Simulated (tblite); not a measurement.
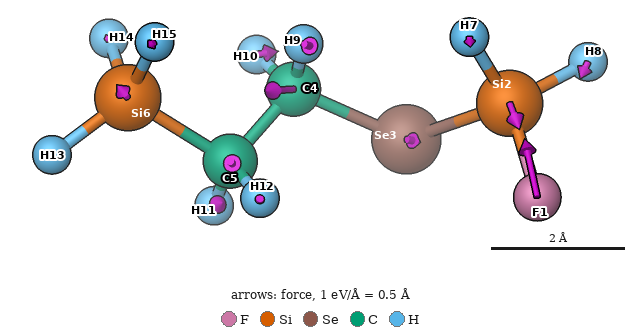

Starting geometry of C$_{2}$H$_{9}$FSeSi$_{2}$ with the computed forces as purple arrows. A ball-and-stick model, seen at a tilt.

These are results of tblite 0.8.0, GFN2-xTB geometry optimisation, gas phase, not measurements. 

> Is this structure relaxed? If not, where do the atoms go?

It isn't relaxed: the largest force vector, on F1, is 2.07 eV/Å. The final displacements have little in common with the starting forces (cosine between the two patterns 0.15). The energy falls by 50.9 kJ/mol in 117 geometry steps. F1 moves most after the best rigid fit: 1.10 Å. By element the largest moves are F 1.10 Å, H 1.02 Å, Se 0.71 Å, C 0.42 Å, Si 0.38 Å. Near-neighbour distances that change, for instance: F1–Si2 1.698 → 1.611 Å, Se3–C4 1.946 → 1.997 Å, Si2–H8 1.478 → 1.447 Å, C4–C5 1.539 → 1.509 Å. Bond angles that change, for instance: H7–Si2–H8 107.6° → 117.8°, Se3–C4–H10 114.7° → 104.5°, Si2–Se3–C4 107.3° → 98.6°. Among other motions, groups turn about Se3–C4 by about 40°, Si2–Se3 by about 30°. Cost: 1.4 s on 1 thread of Arm Neoverse N1 (shared host).
